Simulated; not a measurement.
# The potential across B/Pd(100)

A slab of B/Pd(100) between vacuum on both sides (PBE, 6 × 6 k-points in the plane). The curve is the electrostatic potential energy of an electron, averaged over planes parallel to the surface; zero is the Fermi level.

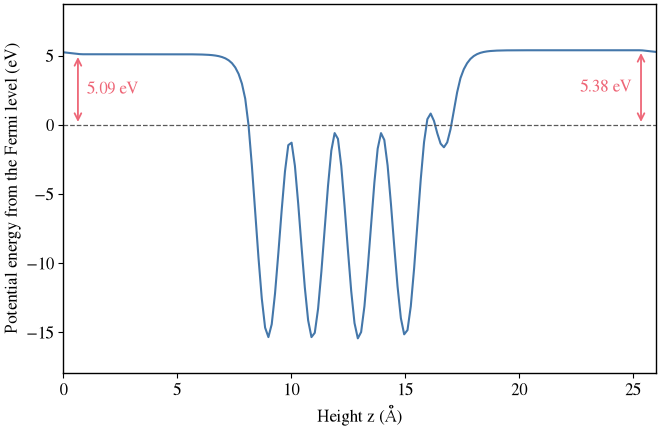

Away from the slab the potential is flat, and its height above the Fermi level is the work function: 5.38 eV on the upper face and 5.09 eV on the lower one. The difference of 0.29 eV is the step that the slab's dipole makes between its two sides. There is one B atom to 15.1 Å² of surface. B sits on the upper face alone, on top of metal atoms; whether it would rather sit elsewhere isn't told here. The lower face is bare. Near the atoms the curve depends on how their cores are smoothed; only its flat parts count here. With so few layers the work function can still change by about a tenth of an eV as the slab grows.

Values given without a source come from calculations.

Measured cost: 4.4 min on 4 threads of Arm Neoverse V2, shared host (relaxation of atoms and DOS, PBE, BPd8, 18 atoms, k-mesh 6×6×1, cutoff 420 eV).
